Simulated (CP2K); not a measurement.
# CH7OSi2 (SMILES C[SiH]O[SiH3]): PM3

Aim: the energy difference between two shapes of CH7OSi2 at PM3, from 2 runs. 

The results are computed with CP2K 2026.2.

5 further runs of the same task are left out: 1 that didn't finish, 4 set aside as unsound or not needed.

### Step 1. The structure to begin with

CH7OSi2: 11 atoms, total charge 0, spin state doublet. SMILES: `C[SiH]O[SiH3]`. The shape is that of a GFN2-xTB optimisation. This is one conformer, not always the lowest.

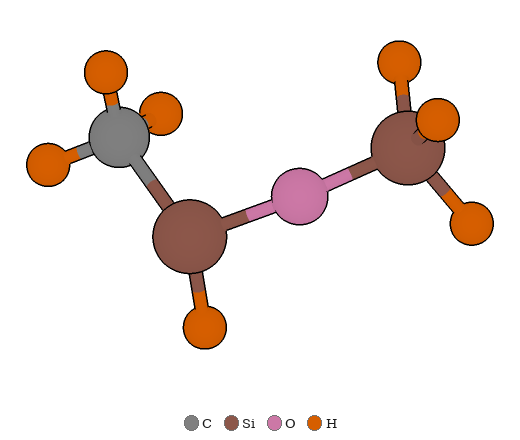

The structure, seen from a chosen angle (carbon grey, silicon brown, oxygen pink, hydrogen orange).

### Step 2. Energy and forces at PM3

Contents of calc.py:

```python
import numpy as np
from ase import Atoms
from ase.calculators.cp2k import CP2K

atoms = Atoms(['C', 'Si', 'O', 'Si', 'H', 'H', 'H', 'H', 'H', 'H', 'H'],
              positions=[(-1.214380, 1.586160, 0.166200),
                         (-0.945880, -0.079010, 1.037060),
                         (0.468840, -0.730230, 0.559190),
                         (1.638840, -1.263260, -0.420720),
                         (-1.158610, 1.457820, -0.914260),
                         (-0.466230, 2.322060, 0.448520),
                         (-2.191200, 1.995170, 0.405350),
                         (-1.971590, -1.078250, 0.735490),
                         (2.830640, -1.319970, 0.419650),
                         (1.785060, -0.313550, -1.525000),
                         (1.224500, -2.576960, -0.911500)])
atoms.set_cell([21.0, 20.9, 18.6])
atoms.center()
template = """
&FORCE_EVAL
   METHOD QUICKSTEP
   &DFT
      MULTIPLICITY 2
      UKS T
      &QS
         METHOD PM3
         EPS_DEFAULT 1.0E-10
         &SE
            &COULOMB
               CUTOFF [angstrom] 50
               RC_RANGE [angstrom] 0
            &END COULOMB
            &EXCHANGE
               CUTOFF [angstrom] 50
               RC_RANGE [angstrom] 0
            &END EXCHANGE
         &END SE
      &END QS
      &POISSON
         PERIODIC NONE
         POISSON_SOLVER ANALYTIC
      &END POISSON
      &SCF
         SCF_GUESS ATOMIC
         EPS_SCF 1.0E-06
         MAX_SCF 100
         ADDED_MOS 8
         &DIAGONALIZATION
            ALGORITHM STANDARD
         &END DIAGONALIZATION
         &MIXING
            METHOD DIRECT_P_MIXING
            ALPHA 0.4
         &END MIXING
      &END SCF
      &PRINT
         &MOMENTS
            PERIODIC F
            REFERENCE COM
            MAX_MOMENT 1
         &END MOMENTS
         &MO ON
            ENERGIES T
            OCCUPATION_NUMBERS T
            NDIGITS 6
            &EACH
               QS_SCF 0
            &END EACH
            ADD_LAST NUMERIC
         &END MO
         &HIRSHFELD OFF
         &END HIRSHFELD
      &END PRINT
   &END DFT
   &SUBSYS
   &END SUBSYS
&END FORCE_EVAL
"""
calculator = CP2K(command="cp2k.psmp -s", label="mol", inp=template, basis_set=None, basis_set_file=None, potential_file=None, pseudo_potential=None, xc=None, cutoff=None, max_scf=None, charge=None, uks=False,
            force_eval_method=None, print_level="LOW", poisson_solver=None, stress_tensor=False)
atoms.calc = calculator
e = atoms.get_potential_energy()
f = atoms.get_forces()
print(f"energy = {e:.6f} eV")
print("forces (eV/angstrom):")
for s, v in zip(atoms.get_chemical_symbols(), f):
    print(f"{s:2s} {v[0]:10.5f} {v[1]:10.5f} {v[2]:10.5f}")
```

Command:

```console
$ OMP_NUM_THREADS=1 python calc.py
```

The program printed:

```text
energy = -665.754964 eV
forces (eV/angstrom):
C    -0.07111   -0.48793    0.34595
Si    0.64018    0.38473   -0.81729
O    -1.13698    0.63761    1.52648
Si    0.09000    0.02578   -0.28599
H     0.01467   -0.03887   -0.21434
H     0.19521    0.10195    0.11604
H    -0.26026    0.12793    0.06035
H    -0.68689   -0.18720    0.13526
H     0.75595   -0.17349    0.08227
H     0.32809    0.22088   -0.58366
H     0.13113   -0.61138   -0.36507
```

mol.out, cut to the lines that bear on the results:

```text
CP2K| version string:                                       CP2K version 2026.2
[...]
 GLOBAL| Method name                                                        CP2K
[...]
 GLOBAL| Run type                                                   ENERGY_FORCE
[...]
 *** WARNING in qs_kind_types.F:2264 :: Information provided in the input ***
 *** file regarding BASIS for KIND <C> will be ignored!                   ***
 *** WARNING in qs_kind_types.F:2264 :: Information provided in the input ***
 *** file regarding BASIS for KIND <Si> will be ignored!                  ***
 *** WARNING in qs_kind_types.F:2264 :: Information provided in the input ***
 *** file regarding BASIS for KIND <O> will be ignored!                   ***
 *** WARNING in qs_kind_types.F:2264 :: Information provided in the input ***
 *** file regarding BASIS for KIND <H> will be ignored!                   ***
[...]
                             - Atoms:                                         11
[...]
                             - Spherical basis functions:                     23
[...]
 Number of electrons:                                                         13
[...]
     1 P_Mix/Diag. 0.40E+00    0.0     0.43430474       -18.9644878933 -1.90E+01
[...]
    22 DIIS/Diag.  0.84E-07    0.0     0.00000056       -24.4660458280 -2.51E-12
  *** SCF run converged in    22 steps ***
  Core-core repulsion energy [eV]:                           1305.44397947857215
  Core Hamiltonian energy [eV]:                             -1022.21636215509227
  Two-electron integral energy [eV]:                        -1897.96516360395299
  Electronic energy [eV]:                                   -1971.19894395706865
  Total energy [eV]:                                         -665.75496447849650
  Atomic reference energy [eV]:                               662.87097659882943
  Heat of formation [kcal/mol]:                               -66.50634571496467
[...]
 SE_DIPOLE| Moment [Debye]         -0.37436361      -0.20228148       1.04638207
 SE_DIPOLE| Derivative [a.u.]       0.00000000       0.00000000       0.00000000
 ENERGY| Total FORCE_EVAL ( QS ) energy [hartree]            -24.466045828025223
[...]
```

It took 1.3 s on 1 thread of Intel Xeon 6975P-C (Granite Rapids), shared host; peak memory 0.18 GiB.

### Step 3. The distorted shape

Contents of calc.py:

```python
import numpy as np
from ase import Atoms
from ase.calculators.cp2k import CP2K

atoms = Atoms(['C', 'Si', 'O', 'Si', 'H', 'H', 'H', 'H', 'H', 'H', 'H'],
              positions=[(-1.274370, 1.599451, 0.182146),
                         (-0.914024, -0.017508, 1.001281),
                         (0.413606, -0.689241, 0.593761),
                         (1.701778, -1.231174, -0.392296),
                         (-1.093118, 1.428362, -0.950345),
                         (-0.424181, 2.249988, 0.434373),
                         (-2.208163, 1.921155, 0.379420),
                         (-1.942820, -1.167291, 0.656101),
                         (2.792267, -1.282908, 0.371095),
                         (1.846314, -0.348931, -1.561666),
                         (1.251006, -2.626136, -0.936606)])
atoms.set_cell([21.0, 20.9, 18.6])
atoms.center()
inp = """
&FORCE_EVAL
    METHOD Quickstep
    &DFT
        MULTIPLICITY 2
        SPIN_POLARIZED T
        &QS
            METHOD PM3
            EPS_DEFAULT 1.0E-10
            &SE
                &COULOMB
                    CUTOFF [angstrom] 50
                    RC_RANGE [angstrom] 0
                &END COULOMB
                &EXCHANGE
                    CUTOFF [angstrom] 50
                    RC_RANGE [angstrom] 0
                &END EXCHANGE
            &END SE
        &END QS
        &POISSON
            PERIODIC NONE
            POISSON_SOLVER ANALYTIC
        &END POISSON
        &SCF
            SCF_GUESS ATOMIC
            EPS_SCF 1.0E-06
            MAX_SCF 100
            ADDED_MOS 8
            &DIAGONALIZATION
                ALGORITHM STANDARD
            &END DIAGONALIZATION
            &MIXING
                METHOD DIRECT_P_MIXING
                ALPHA 0.4
            &END MIXING
        &END SCF
        &PRINT
            &MOMENTS
                PERIODIC F
                REFERENCE COM
                MAX_MOMENT 1
            &END MOMENTS
            &MO ON
                ENERGIES T
                OCCUPATION_NUMBERS T
                NDIGITS 6
                &EACH
                    QS_SCF 0
                &END EACH
                ADD_LAST NUMERIC
            &END MO
            &HIRSHFELD OFF
            &END HIRSHFELD
        &END PRINT
    &END DFT
    &SUBSYS
    &END SUBSYS
&END FORCE_EVAL
"""
calc = CP2K(command="cp2k.psmp -s", label="gas", inp=inp, basis_set=None, basis_set_file=None, potential_file=None, pseudo_potential=None, xc=None, cutoff=None, max_scf=None, charge=None, uks=False,
            force_eval_method=None, print_level="LOW", poisson_solver=None, stress_tensor=False)
atoms.calc = calc
print("E / eV:", round(atoms.get_potential_energy(), 6))
forces = atoms.get_forces()
print(np.array2string(forces, precision=5, suppress_small=True))
print("largest force / (eV/A): %.4f" % np.linalg.norm(forces, axis=1).max())
```

Command:

```console
$ OMP_NUM_THREADS=1 python calc.py
```

The program printed:

```text
E / eV: -665.147501
[[ 4.05125 -1.80099 -2.35982]
 [-3.06771 -0.38319  0.23025]
 [ 4.09221 -1.60419 -1.30238]
 [-3.29682 -0.16383  0.06732]
 [-0.66873  0.35581  1.40387]
 [-0.5519   0.47827  0.2222 ]
 [-2.87379  1.54928  0.52874]
 [ 0.0823   0.8763   0.46671]
 [ 1.60451 -0.18861  0.79429]
 [ 0.20348  0.24938 -0.3279 ]
 [ 0.42521  0.63177  0.27671]]
largest force / (eV/A): 5.0224
```

gas.out, cut to the lines that bear on the results:

```text
CP2K| version string:                                       CP2K version 2026.2
[...]
 GLOBAL| Method name                                                        CP2K
[...]
 GLOBAL| Run type                                                   ENERGY_FORCE
[...]
 *** WARNING in qs_kind_types.F:2264 :: Information provided in the input ***
 *** file regarding BASIS for KIND <C> will be ignored!                   ***
 *** WARNING in qs_kind_types.F:2264 :: Information provided in the input ***
 *** file regarding BASIS for KIND <Si> will be ignored!                  ***
 *** WARNING in qs_kind_types.F:2264 :: Information provided in the input ***
 *** file regarding BASIS for KIND <O> will be ignored!                   ***
 *** WARNING in qs_kind_types.F:2264 :: Information provided in the input ***
 *** file regarding BASIS for KIND <H> will be ignored!                   ***
[...]
                             - Atoms:                                         11
[...]
                             - Spherical basis functions:                     23
[...]
 Number of electrons:                                                         13
[...]
     1 P_Mix/Diag. 0.40E+00    0.0     0.43430398       -18.9502081683 -1.90E+01
[...]
    26 DIIS/Diag.  0.13E-06    0.0     0.00000086       -24.4437219427 -5.70E-12
  *** SCF run converged in    26 steps ***
  Core-core repulsion energy [eV]:                           1306.44413215540226
  Core Hamiltonian energy [eV]:                             -1022.30970602269895
  Two-electron integral energy [eV]:                        -1898.56385359569117
  Electronic energy [eV]:                                   -1971.59163282054442
  Total energy [eV]:                                         -665.14750066514216
  Atomic reference energy [eV]:                               662.87097659882943
  Heat of formation [kcal/mol]:                               -52.49789628107325
[...]
 SE_DIPOLE| Moment [Debye]         -1.18157835      -0.34675231       1.31243368
 SE_DIPOLE| Derivative [a.u.]       0.00000000       0.00000000       0.00000000
 ENERGY| Total FORCE_EVAL ( QS ) energy [hartree]            -24.443721942678998
[...]
```

Run time: 1.3 s. Hardware: 1 thread of Intel Xeon 6975P-C (Granite Rapids), shared host; peak memory 0.19 GiB.

### Step 4. Summary of results

At PM3:

| quantity | value |
| --- | --- |
| first shape: total energy | -24.46605 Eh |
| first shape: dipole moment | 1.13 D |
| first shape: HOMO energy (highest over α and β) | -7.13 eV |
| first shape: LUMO energy (lowest over α and β) | -0.89 eV |
| first shape: heat of formation | -66.5 kcal/mol |
| distorted shape: total energy | -24.44372 Eh |
| distorted shape: dipole moment | 1.80 D |
| distorted shape: HOMO energy (highest over α and β) | -6.86 eV |
| distorted shape: LUMO energy (lowest over α and β) | -0.72 eV |
| distorted shape: heat of formation | -52.5 kcal/mol |
| energy change with the atoms displaced | 0.607 eV |

In words: With the atoms displaced the energy rises by 0.61 eV (14.0 kcal/mol). The first shape isn't relaxed at this level, so the change isn't measured from a minimum.
